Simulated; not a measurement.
**Molecular dynamics of Ge₂H₅Cl (part 1 of 2)**

The run: molecular dynamics of Ge₂H₅Cl. Method and program: RKS PBE0/def2-SVP.

It belongs to a series of runs on one base structure; here: dynamics from the start. Figures and captions count atoms from 1; the log counts them from 0 in places.

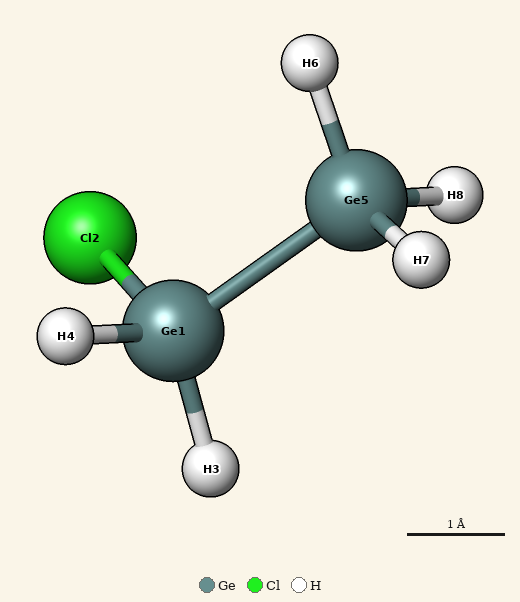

Fig. 1: The starting structure (ball-and-stick view, seen at a tilt; atoms are numbered from 1 in the order of the input). Sticks mark near contacts. Bond lengths as drawn: Cl–Ge 2.18 Å, Ge–Ge 2.42 Å and Ge–H 1.54 Å.

### Results in brief

```tsv
quantity	value
outcome	finished
mean temperature over the second half	531 K
trajectory	166 steps, 41.5 fs
ensemble	nvt_langevin
temperature in the input	700.0 K
time step	0.25 fs
potential energy (last step)	−125604.6554 eV
mean-field energy (last step)	−125604.6554 eV
largest force (length of the vector) (last step)	2.671 eV/Å
hardware	4 threads of Arm Neoverse V2, 24 GiB of memory available, shared host
wall time	3.8 min (CPU time 14 min)
peak memory	0.27 GiB
```

### Remarks

So short a trajectory is not equilibrated. The logged temperature at the start can lie below the typed one, since it is counted over all degrees of freedom.

### Input file
```yaml
crystal:
  periodic: [false, false, false]
  atoms:
    - { symbol: Ge, position_ang: [-0.047041, 0.039999, -0.033734] }
    - { symbol: Cl, position_ang: [0.612344, -0.352234, 2.004781] }
    - { symbol: H, position_ang: [1.214477, 0.388368, -0.843104] }
    - { symbol: H, position_ang: [-0.9803, 1.261614, 0.03411] }
    - { symbol: Ge, position_ang: [-1.154632, -1.973719, -0.801406] }
    - { symbol: H, position_ang: [-2.350009, -2.273849, 0.116654] }
    - { symbol: H, position_ang: [-1.654848, -1.780742, -2.245318] }
    - { symbol: H, position_ang: [-0.161592, -3.145737, -0.758381] }
basis:
  gaussian: { orbitals: def2-SVP }
hamiltonian:
  xc: pbe0
md:
  timestep: 0.25
  n_steps: 166
  ensemble: nvt_langevin
  temperature: 700.0
  initial_velocities: maxwell_boltzmann
  seed: 10539
  friction: 0.05
```

Launch command:
```bash
dft run input.yaml --threads 4 --pin off --max-ram 5120MiB --backend cpu --events-out ev --progress --plain --runs-dir out
```

### The program's output
```
Engine: dft, aarch64-unknown-linux-gnu
Functional definition: PBE0
  parameter a = 0.25
  parameter kappa = 0.804
  parameter beta = 0.06672455060314922
  exchange = (1 - a)*pbe_x(kappa = kappa, mu = beta*pi^2/3) + a*exact_x
  correlation = pbe_c(beta = beta)
1126 factors; integrals over basis functions are off by at most 3.5e-4 eV
mean field evaluation 1: about -125604.5862 eV, gradient 2.0e1 eV
mean field evaluation 2: about -125604.6042 eV, gradient 2.0e1 eV
mean field evaluation 4: about -125605.1112 eV, gradient 5.0e-1 eV
mean field evaluation 8: about -125605.1184 eV, gradient 3.3e-2 eV
mean field -125605.11840370 eV, -4615.9029631289 hartree, gradient 8.9e-6 eV, S^2 0.000000; 0 other end points of the search recorded, 0 dependent functions left out
the calculation of the forces begins
reference -125605.11843169 eV, -4615.9029641573 hartree; 43, 43 occupied and 64, 64 virtual orbitals, 1126 factors
md step     0: t =     0.00 fs  T =   612.5 K  F+E_penalty+E_count = -125605.11840370 eV  E_kin = 0.633374 eV  (25 SCF iters)
these checks for a lower state are left out or cut short: starts, cluster_reference, orbital_swaps, neighbouring_geometries, increment
1126 factors; integrals over basis functions are off by at most 3.5e-4 eV
mean field evaluation 16: about -125605.1097 eV, gradient 5.2e-1 eV
mean field -125605.11689689 eV, -4615.9029077546 hartree, gradient 1.1e-5 eV, S^2 0.000000; 0 other end points of the search recorded, 0 dependent functions left out
the calculation of the forces begins
reference -125605.11692486 eV, -4615.9029087825 hartree; 43, 43 occupied and 64, 64 virtual orbitals, 1126 factors
md step     1: t =     0.25 fs  T =   644.5 K  F+E_penalty+E_count = -125605.11689689 eV  E_kin = 0.666424 eV  (23 SCF iters)
[... from here on the SCF iterations and repeated set-up lines of each step are left out, up to the last step ...]
md step     2: t =     0.50 fs  T =   618.9 K  F+E_penalty+E_count = -125605.11258509 eV  E_kin = 0.640016 eV  (22 SCF iters)
md step     3: t =     0.75 fs  T =   625.5 K  F+E_penalty+E_count = -125605.10577246 eV  E_kin = 0.646777 eV  (23 SCF iters)
md step     4: t =     1.00 fs  T =   596.5 K  F+E_penalty+E_count = -125605.09686500 eV  E_kin = 0.616799 eV  (23 SCF iters)
md step     5: t =     1.25 fs  T =   512.5 K  F+E_penalty+E_count = -125605.08686245 eV  E_kin = 0.529931 eV  (22 SCF iters)
md step     6: t =     1.50 fs  T =   516.7 K  F+E_penalty+E_count = -125605.07524587 eV  E_kin = 0.534317 eV  (23 SCF iters)
md step     7: t =     1.75 fs  T =   532.6 K  F+E_penalty+E_count = -125605.06083799 eV  E_kin = 0.550791 eV  (22 SCF iters)
md step     8: t =     2.00 fs  T =   513.7 K  F+E_penalty+E_count = -125605.04372598 eV  E_kin = 0.531197 eV  (23 SCF iters)
md step     9: t =     2.25 fs  T =   537.7 K  F+E_penalty+E_count = -125605.02456508 eV  E_kin = 0.555974 eV  (23 SCF iters)
md step    10: t =     2.50 fs  T =   498.1 K  F+E_penalty+E_count = -125605.00378181 eV  E_kin = 0.515122 eV  (23 SCF iters)
md step    11: t =     2.75 fs  T =   582.1 K  F+E_penalty+E_count = -125604.98120477 eV  E_kin = 0.601951 eV  (23 SCF iters)
md step    12: t =     3.00 fs  T =   535.6 K  F+E_penalty+E_count = -125604.95990115 eV  E_kin = 0.553882 eV  (23 SCF iters)
md step    13: t =     3.25 fs  T =   562.0 K  F+E_penalty+E_count = -125604.94246920 eV  E_kin = 0.581107 eV  (23 SCF iters)
md step    14: t =     3.50 fs  T =   512.1 K  F+E_penalty+E_count = -125604.92899685 eV  E_kin = 0.529511 eV  (23 SCF iters)
md step    15: t =     3.75 fs  T =   478.2 K  F+E_penalty+E_count = -125604.91771753 eV  E_kin = 0.494511 eV  (22 SCF iters)
md step    16: t =     4.00 fs  T =   450.1 K  F+E_penalty+E_count = -125604.90796504 eV  E_kin = 0.465391 eV  (22 SCF iters)
md step    17: t =     4.25 fs  T =   460.1 K  F+E_penalty+E_count = -125604.89963526 eV  E_kin = 0.475795 eV  (22 SCF iters)
md step    18: t =     4.50 fs  T =   367.0 K  F+E_penalty+E_count = -125604.89194138 eV  E_kin = 0.379512 eV  (22 SCF iters)
md step    19: t =     4.75 fs  T =   421.0 K  F+E_penalty+E_count = -125604.88661494 eV  E_kin = 0.435354 eV  (22 SCF iters)
md step    20: t =     5.00 fs  T =   378.5 K  F+E_penalty+E_count = -125604.88496283 eV  E_kin = 0.391397 eV  (22 SCF iters)
md step    21: t =     5.25 fs  T =   378.1 K  F+E_penalty+E_count = -125604.88862666 eV  E_kin = 0.390970 eV  (22 SCF iters)
md step    22: t =     5.50 fs  T =   407.7 K  F+E_penalty+E_count = -125604.89559420 eV  E_kin = 0.421628 eV  (26 SCF iters)
md step    23: t =     5.75 fs  T =   512.6 K  F+E_penalty+E_count = -125604.90355879 eV  E_kin = 0.530094 eV  (23 SCF iters)
md step    24: t =     6.00 fs  T =   555.1 K  F+E_penalty+E_count = -125604.91141597 eV  E_kin = 0.574069 eV  (23 SCF iters)
md step    25: t =     6.25 fs  T =   576.0 K  F+E_penalty+E_count = -125604.91684242 eV  E_kin = 0.595594 eV  (26 SCF iters)
md step    26: t =     6.50 fs  T =   595.7 K  F+E_penalty+E_count = -125604.91710158 eV  E_kin = 0.615960 eV  (26 SCF iters)
md step    27: t =     6.75 fs  T =   546.9 K  F+E_penalty+E_count = -125604.91147527 eV  E_kin = 0.565554 eV  (26 SCF iters)
md step    28: t =     7.00 fs  T =   534.7 K  F+E_penalty+E_count = -125604.90319509 eV  E_kin = 0.552872 eV  (26 SCF iters)
md step    29: t =     7.25 fs  T =   495.7 K  F+E_penalty+E_count = -125604.89463782 eV  E_kin = 0.512580 eV  (23 SCF iters)
md step    30: t =     7.50 fs  T =   540.7 K  F+E_penalty+E_count = -125604.88530601 eV  E_kin = 0.559149 eV  (23 SCF iters)
md step    31: t =     7.75 fs  T =   533.4 K  F+E_penalty+E_count = -125604.87476489 eV  E_kin = 0.551568 eV  (24 SCF iters)
md step    32: t =     8.00 fs  T =   514.1 K  F+E_penalty+E_count = -125604.86193720 eV  E_kin = 0.531603 eV  (23 SCF iters)
md step    33: t =     8.25 fs  T =   604.7 K  F+E_penalty+E_count = -125604.84743279 eV  E_kin = 0.625268 eV  (23 SCF iters)
md step    34: t =     8.50 fs  T =   549.0 K  F+E_penalty+E_count = -125604.83347469 eV  E_kin = 0.567709 eV  (23 SCF iters)
md step    35: t =     8.75 fs  T =   512.1 K  F+E_penalty+E_count = -125604.81864497 eV  E_kin = 0.529541 eV  (23 SCF iters)
md step    36: t =     9.00 fs  T =   492.2 K  F+E_penalty+E_count = -125604.80377643 eV  E_kin = 0.508982 eV  (23 SCF iters)
md step    37: t =     9.25 fs  T =   527.5 K  F+E_penalty+E_count = -125604.78938597 eV  E_kin = 0.545454 eV  (23 SCF iters)
md step    38: t =     9.50 fs  T =   515.6 K  F+E_penalty+E_count = -125604.77414783 eV  E_kin = 0.533134 eV  (23 SCF iters)
md step    39: t =     9.75 fs  T =   538.7 K  F+E_penalty+E_count = -125604.75870490 eV  E_kin = 0.557084 eV  (22 SCF iters)
md step    40: t =    10.00 fs  T =   548.5 K  F+E_penalty+E_count = -125604.74376555 eV  E_kin = 0.567183 eV  (23 SCF iters)
md step    41: t =    10.25 fs  T =   539.2 K  F+E_penalty+E_count = -125604.72818460 eV  E_kin = 0.557577 eV  (23 SCF iters)
md step    42: t =    10.50 fs  T =   492.3 K  F+E_penalty+E_count = -125604.71155371 eV  E_kin = 0.509031 eV  (24 SCF iters)
md step    43: t =    10.75 fs  T =   515.1 K  F+E_penalty+E_count = -125604.69597283 eV  E_kin = 0.532651 eV  (22 SCF iters)
md step    44: t =    11.00 fs  T =   440.2 K  F+E_penalty+E_count = -125604.68297857 eV  E_kin = 0.455244 eV  (22 SCF iters)
md step    45: t =    11.25 fs  T =   452.2 K  F+E_penalty+E_count = -125604.67289819 eV  E_kin = 0.467659 eV  (26 SCF iters)
md step    46: t =    11.50 fs  T =   449.7 K  F+E_penalty+E_count = -125604.66421140 eV  E_kin = 0.464992 eV  (22 SCF iters)
md step    47: t =    11.75 fs  T =   457.8 K  F+E_penalty+E_count = -125604.65684761 eV  E_kin = 0.473405 eV  (23 SCF iters)
md step    48: t =    12.00 fs  T =   413.2 K  F+E_penalty+E_count = -125604.65153114 eV  E_kin = 0.427250 eV  (23 SCF iters)
md step    49: t =    12.25 fs  T =   400.5 K  F+E_penalty+E_count = -125604.64996290 eV  E_kin = 0.414128 eV  (22 SCF iters)
md step    50: t =    12.50 fs  T =   413.7 K  F+E_penalty+E_count = -125604.65053756 eV  E_kin = 0.427849 eV  (22 SCF iters)
md step    51: t =    12.75 fs  T =   390.0 K  F+E_penalty+E_count = -125604.65131162 eV  E_kin = 0.403250 eV  (22 SCF iters)
md step    52: t =    13.00 fs  T =   376.9 K  F+E_penalty+E_count = -125604.65491077 eV  E_kin = 0.389723 eV  (22 SCF iters)
md step    53: t =    13.25 fs  T =   354.4 K  F+E_penalty+E_count = -125604.66108423 eV  E_kin = 0.366505 eV  (22 SCF iters)
md step    54: t =    13.50 fs  T =   360.9 K  F+E_penalty+E_count = -125604.66701569 eV  E_kin = 0.373214 eV  (22 SCF iters)
md step    55: t =    13.75 fs  T =   353.3 K  F+E_penalty+E_count = -125604.67468229 eV  E_kin = 0.365315 eV  (22 SCF iters)
md step    56: t =    14.00 fs  T =   360.3 K  F+E_penalty+E_count = -125604.68458535 eV  E_kin = 0.372539 eV  (22 SCF iters)
md step    57: t =    14.25 fs  T =   359.7 K  F+E_penalty+E_count = -125604.69692078 eV  E_kin = 0.371976 eV  (22 SCF iters)
md step    58: t =    14.50 fs  T =   395.7 K  F+E_penalty+E_count = -125604.71297101 eV  E_kin = 0.409210 eV  (23 SCF iters)
md step    59: t =    14.75 fs  T =   402.2 K  F+E_penalty+E_count = -125604.73041982 eV  E_kin = 0.415925 eV  (23 SCF iters)
md step    60: t =    15.00 fs  T =   418.2 K  F+E_penalty+E_count = -125604.74819019 eV  E_kin = 0.432434 eV  (23 SCF iters)
md step    61: t =    15.25 fs  T =   433.7 K  F+E_penalty+E_count = -125604.76539741 eV  E_kin = 0.448479 eV  (23 SCF iters)
md step    62: t =    15.50 fs  T =   518.5 K  F+E_penalty+E_count = -125604.78162927 eV  E_kin = 0.536198 eV  (23 SCF iters)
md step    63: t =    15.75 fs  T =   507.6 K  F+E_penalty+E_count = -125604.79603946 eV  E_kin = 0.524882 eV  (25 SCF iters)
md step    64: t =    16.00 fs  T =   565.7 K  F+E_penalty+E_count = -125604.80648682 eV  E_kin = 0.584941 eV  (25 SCF iters)
md step    65: t =    16.25 fs  T =   616.3 K  F+E_penalty+E_count = -125604.81108799 eV  E_kin = 0.637307 eV  (25 SCF iters)
md step    66: t =    16.50 fs  T =   533.8 K  F+E_penalty+E_count = -125604.80997854 eV  E_kin = 0.552027 eV  (26 SCF iters)
md step    67: t =    16.75 fs  T =   532.8 K  F+E_penalty+E_count = -125604.80503911 eV  E_kin = 0.550980 eV  (25 SCF iters)
md step    68: t =    17.00 fs  T =   552.3 K  F+E_penalty+E_count = -125604.79593792 eV  E_kin = 0.571126 eV  (26 SCF iters)
md step    69: t =    17.25 fs  T =   572.2 K  F+E_penalty+E_count = -125604.78281529 eV  E_kin = 0.591743 eV  (26 SCF iters)
md step    70: t =    17.50 fs  T =   670.7 K  F+E_penalty+E_count = -125604.76578409 eV  E_kin = 0.693561 eV  (25 SCF iters)
md step    71: t =    17.75 fs  T =   665.5 K  F+E_penalty+E_count = -125604.74530889 eV  E_kin = 0.688134 eV  (25 SCF iters)
md step    72: t =    18.00 fs  T =   637.3 K  F+E_penalty+E_count = -125604.72116503 eV  E_kin = 0.658986 eV  (25 SCF iters)
md step    73: t =    18.25 fs  T =   643.2 K  F+E_penalty+E_count = -125604.69601423 eV  E_kin = 0.665116 eV  (26 SCF iters)
md step    74: t =    18.50 fs  T =   627.8 K  F+E_penalty+E_count = -125604.67194704 eV  E_kin = 0.649223 eV  (22 SCF iters)
md step    75: t =    18.75 fs  T =   602.7 K  F+E_penalty+E_count = -125604.65012305 eV  E_kin = 0.623217 eV  (24 SCF iters)
md step    76: t =    19.00 fs  T =   600.4 K  F+E_penalty+E_count = -125604.63411792 eV  E_kin = 0.620886 eV  (22 SCF iters)
md step    77: t =    19.25 fs  T =   583.9 K  F+E_penalty+E_count = -125604.62432739 eV  E_kin = 0.603755 eV  (22 SCF iters)
md step    78: t =    19.50 fs  T =   628.8 K  F+E_penalty+E_count = -125604.62231176 eV  E_kin = 0.650234 eV  (22 SCF iters)
md step    79: t =    19.75 fs  T =   595.0 K  F+E_penalty+E_count = -125604.62662831 eV  E_kin = 0.615239 eV  (22 SCF iters)
md step    80: t =    20.00 fs  T =   606.4 K  F+E_penalty+E_count = -125604.63497224 eV  E_kin = 0.627114 eV  (22 SCF iters)
md step    81: t =    20.25 fs  T =   685.0 K  F+E_penalty+E_count = -125604.65137172 eV  E_kin = 0.708319 eV  (22 SCF iters)
md step    82: t =    20.50 fs  T =   649.5 K  F+E_penalty+E_count = -125604.67606053 eV  E_kin = 0.671671 eV  (23 SCF iters)
md step    83: t =    20.75 fs  T =   784.7 K  F+E_penalty+E_count = -125604.70561785 eV  E_kin = 0.811481 eV  (23 SCF iters)
md step    84: t =    21.00 fs  T =   797.6 K  F+E_penalty+E_count = -125604.73875903 eV  E_kin = 0.824748 eV  (23 SCF iters)
md step    85: t =    21.25 fs  T =   807.6 K  F+E_penalty+E_count = -125604.77345620 eV  E_kin = 0.835133 eV  (23 SCF iters)
md step    86: t =    21.50 fs  T =   831.4 K  F+E_penalty+E_count = -125604.80664904 eV  E_kin = 0.859699 eV  (26 SCF iters)
md step    87: t =    21.75 fs  T =   851.1 K  F+E_penalty+E_count = -125604.83562604 eV  E_kin = 0.880054 eV  (26 SCF iters)
md step    88: t =    22.00 fs  T =   877.9 K  F+E_penalty+E_count = -125604.86037250 eV  E_kin = 0.907769 eV  (26 SCF iters)
md step    89: t =    22.25 fs  T =   826.3 K  F+E_penalty+E_count = -125604.88177835 eV  E_kin = 0.854478 eV  (26 SCF iters)
md step    90: t =    22.50 fs  T =   891.8 K  F+E_penalty+E_count = -125604.90025187 eV  E_kin = 0.922239 eV  (26 SCF iters)
md step    91: t =    22.75 fs  T =   869.0 K  F+E_penalty+E_count = -125604.91620809 eV  E_kin = 0.898637 eV  (26 SCF iters)
md step    92: t =    23.00 fs  T =   813.7 K  F+E_penalty+E_count = -125604.92912750 eV  E_kin = 0.841451 eV  (25 SCF iters)
md step    93: t =    23.25 fs  T =  1003.7 K  F+E_penalty+E_count = -125604.93774990 eV  E_kin = 1.037953 eV  (25 SCF iters)
md step    94: t =    23.50 fs  T =   955.8 K  F+E_penalty+E_count = -125604.94005250 eV  E_kin = 0.988424 eV  (25 SCF iters)
md step    95: t =    23.75 fs  T =   902.9 K  F+E_penalty+E_count = -125604.93643487 eV  E_kin = 0.933641 eV  (25 SCF iters)
md step    96: t =    24.00 fs  T =   796.3 K  F+E_penalty+E_count = -125604.92911001 eV  E_kin = 0.823420 eV  (25 SCF iters)
md step    97: t =    24.25 fs  T =   834.9 K  F+E_penalty+E_count = -125604.91912364 eV  E_kin = 0.863367 eV  (25 SCF iters)
md step    98: t =    24.50 fs  T =   818.8 K  F+E_penalty+E_count = -125604.90722372 eV  E_kin = 0.846703 eV  (25 SCF iters)
md step    99: t =    24.75 fs  T =   752.5 K  F+E_penalty+E_count = -125604.89435330 eV  E_kin = 0.778097 eV  (26 SCF iters)
md step   100: t =    25.00 fs  T =   744.3 K  F+E_penalty+E_count = -125604.88022782 eV  E_kin = 0.769689 eV  (23 SCF iters)
md step   101: t =    25.25 fs  T =   785.6 K  F+E_penalty+E_count = -125604.86409456 eV  E_kin = 0.812372 eV  (23 SCF iters)
md step   102: t =    25.50 fs  T =   687.9 K  F+E_penalty+E_count = -125604.84645217 eV  E_kin = 0.711340 eV  (23 SCF iters)
md step   103: t =    25.75 fs  T =   653.6 K  F+E_penalty+E_count = -125604.82903751 eV  E_kin = 0.675872 eV  (23 SCF iters)
md step   104: t =    26.00 fs  T =   665.9 K  F+E_penalty+E_count = -125604.81306368 eV  E_kin = 0.688577 eV  (23 SCF iters)
md step   105: t =    26.25 fs  T =   696.9 K  F+E_penalty+E_count = -125604.79860930 eV  E_kin = 0.720640 eV  (23 SCF iters)
md step   106: t =    26.50 fs  T =   618.9 K  F+E_penalty+E_count = -125604.78485901 eV  E_kin = 0.639947 eV  (23 SCF iters)
md step   107: t =    26.75 fs  T =   606.6 K  F+E_penalty+E_count = -125604.77177017 eV  E_kin = 0.627243 eV  (23 SCF iters)
md step   108: t =    27.00 fs  T =   590.5 K  F+E_penalty+E_count = -125604.76088711 eV  E_kin = 0.610630 eV  (23 SCF iters)
md step   109: t =    27.25 fs  T =   514.6 K  F+E_penalty+E_count = -125604.75018672 eV  E_kin = 0.532170 eV  (23 SCF iters)
md step   110: t =    27.50 fs  T =   495.9 K  F+E_penalty+E_count = -125604.74150656 eV  E_kin = 0.512794 eV  (22 SCF iters)
md step   111: t =    27.75 fs  T =   491.0 K  F+E_penalty+E_count = -125604.73669864 eV  E_kin = 0.507686 eV  (22 SCF iters)
md step   112: t =    28.00 fs  T =   513.5 K  F+E_penalty+E_count = -125604.73263262 eV  E_kin = 0.530993 eV  (26 SCF iters)
md step   113: t =    28.25 fs  T =   454.8 K  F+E_penalty+E_count = -125604.72994259 eV  E_kin = 0.470315 eV  (22 SCF iters)
md step   114: t =    28.50 fs  T =   480.8 K  F+E_penalty+E_count = -125604.73026931 eV  E_kin = 0.497167 eV  (23 SCF iters)
md step   115: t =    28.75 fs  T =   489.9 K  F+E_penalty+E_count = -125604.73052972 eV  E_kin = 0.506641 eV  (22 SCF iters)
md step   116: t =    29.00 fs  T =   503.8 K  F+E_penalty+E_count = -125604.73075156 eV  E_kin = 0.520959 eV  (23 SCF iters)
md step   117: t =    29.25 fs  T =   499.6 K  F+E_penalty+E_count = -125604.73438484 eV  E_kin = 0.516639 eV  (23 SCF iters)
md step   118: t =    29.50 fs  T =   547.1 K  F+E_penalty+E_count = -125604.73988074 eV  E_kin = 0.565741 eV  (23 SCF iters)
md step   119: t =    29.75 fs  T =   528.0 K  F+E_penalty+E_count = -125604.74615213 eV  E_kin = 0.545995 eV  (23 SCF iters)
md step   120: t =    30.00 fs  T =   560.3 K  F+E_penalty+E_count = -125604.75100711 eV  E_kin = 0.579344 eV  (23 SCF iters)
md step   121: t =    30.25 fs  T =   651.8 K  F+E_penalty+E_count = -125604.75302197 eV  E_kin = 0.674022 eV  (24 SCF iters)
md step   122: t =    30.50 fs  T =   573.7 K  F+E_penalty+E_count = -125604.75306732 eV  E_kin = 0.593293 eV  (23 SCF iters)
md step   123: t =    30.75 fs  T =   549.4 K  F+E_penalty+E_count = -125604.75033271 eV  E_kin = 0.568138 eV  (23 SCF iters)
```
